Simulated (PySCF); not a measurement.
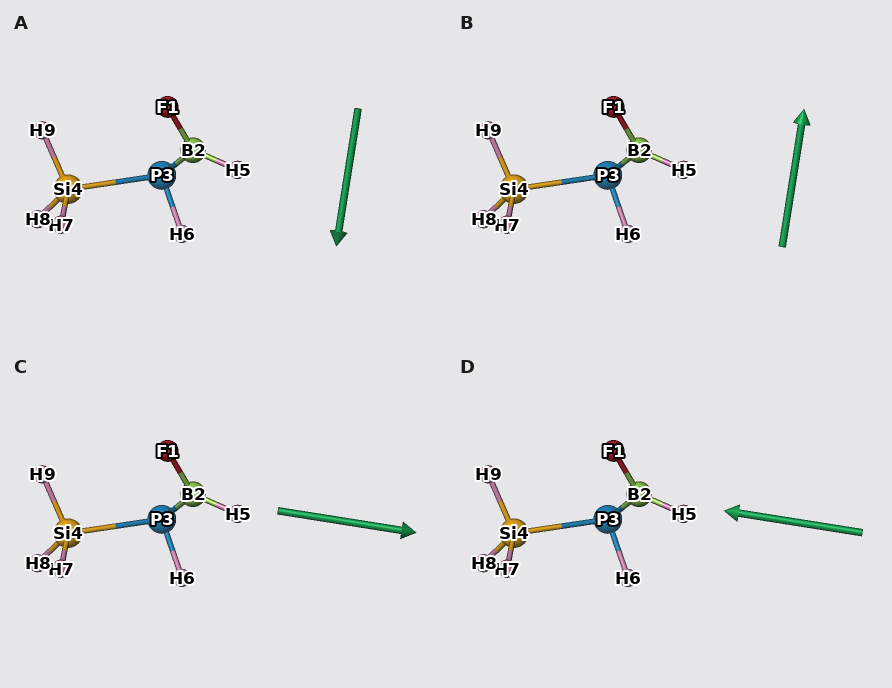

The same molecule four times, each with an arrow. The geometry was computed by an optimisation with PBE0-D3(BJ)/def2-SVP. No frequency run is at hand to confirm it as a minimum. Method: PBE0/aug-cc-pVDZ, gas phase (PySCF 2.14.0).

Question: Which arrow points along the dipole moment, from the negative to the positive end?

Answer: A. The dipole moment is 1.09 D; it points from the side of F1 to the side of H8 (the outermost atoms at the two ends).

Timing: the PBE0/aug-cc-pVDZ NMR shielding run behind this (9 atoms in its input) took 9.6 s (wall time) on one thread (processor not recorded).
